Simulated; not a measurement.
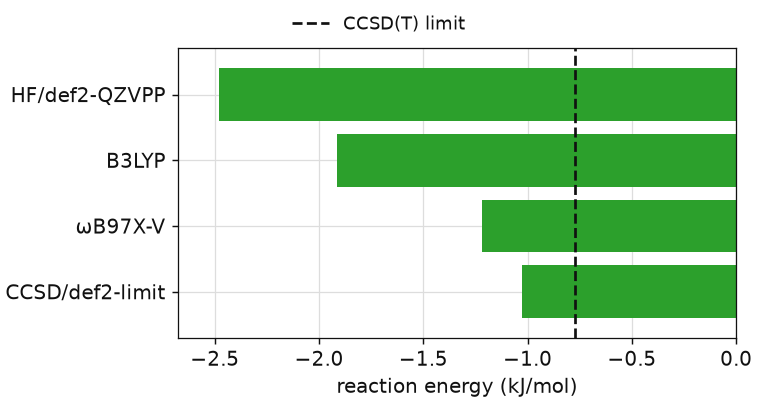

Electronic reaction energy of CH₆B₂O (BCBO) + CH₇BSSi ([SiH3]CBS) → CH₆B₂S (BCBS) + CH₇BOSi (OBC[SiH3]) (SMILES in brackets) at several levels (functionals in def2-TZVPP unless a basis is named), isolated molecules at PBE0-D4 triple-zeta geometries, minima by their frequencies, no zero-point or thermal terms. The line is frozen-core CCSD(T) at the basis limit (MP2 extrapolated from triple and quadruple zeta, plus CCSD(T) less MP2 in a smaller set). No dispersion term is added to B3LYP.

### What do zero-point energy and temperature add?

Zero-point change −0.1 kJ/mol; at 298.15 K and 1 bar the CCSD(T) limit plus thermal terms gives an enthalpy of reaction of −0.7 and a free energy of −2.0 kJ/mol (harmonic PBE0-D4 modes, ideal gas).

### Give the values.

| level | kJ/mol | less CCSD(T) limit |
| --- | --- | --- |
| HF/def2-QZVPP | −2.5 | −1.7 |
| B3LYP | −1.9 | −1.1 |
| ωB97X-V | −1.2 | −0.4 |
| CCSD/def2-limit | −1.0 | −0.3 |
| CCSD(T) limit | −0.8 | 0.0 |

Note: one conformer of each flexible molecule.
